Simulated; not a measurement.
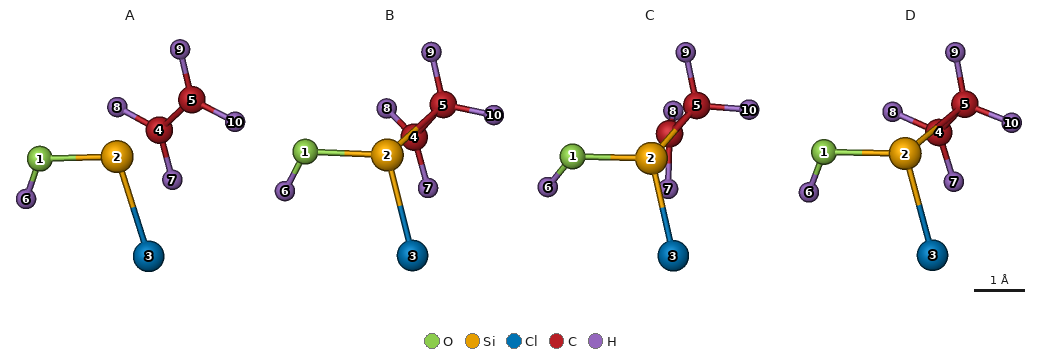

4 geometries from one relaxation of C$_{2}$H$_{5}$ClOSi, in shuffled order. Style: ball-and-stick. Shown from a free direction.

The run was meant to prepare an end point of a later path (torsion) calculation, from a guessed geometry; whether the relaxed structure still is that end point isn't judged here.

All numbers below come from an electronic-structure code, RKS PBE-D4/6-31G*. Set-up: no spin polarisation; force threshold 0.015 eV/Å; at most 40 steps.

**Put them in the order of the run, from the start to the converged end.**

C, B, D, A. They are steps 0, 3, 6, 22, at +53.1 kcal/mol, +14.6 kcal/mol, +3.22 kcal/mol relative to the last. After 22 geometry steps the energy has fallen by 53.1 kcal/mol. The largest force component goes from 3.1 to 0.015 eV/Å. The largest move after the best rigid fit is that of H8, 0.80 Å. By element the largest moves are H 0.80 Å, Si 0.64 Å, C 0.45 Å, O 0.29 Å, Cl 0.26 Å. Near-neighbour distances that change, for instance: Si2–C5 1.767 → 2.716 Å, Si2–C4 2.280 → 3.095 Å, Si2–Cl3 2.040 → 2.175 Å, O1–Si2 1.613 → 1.681 Å. Bonds break: Si2–C5 (1.77 → 2.72 Å). Bond angles that change, for instance: H9–C5–H10 105.0° → 116.3°, C4–C5–H10 115.9° → 121.5°, H7–C4–H8 111.6° → 117.0°. Among other motions, groups turn about O1–Si2 by about 35°.

Run time: the PBE-D4/6-31G* relaxation behind this (10 atoms in its input) took 48 s (wall time) on 2 threads of Arm Neoverse V1, with a peak memory of 0.15 GiB. The command was `dft run input.yaml --threads 2 --pin off --max-ram 3072MiB --backend cpu --events-out ev --progress --plain --runs-dir out`. The host was shared, so the time is rough. The program was a development build.
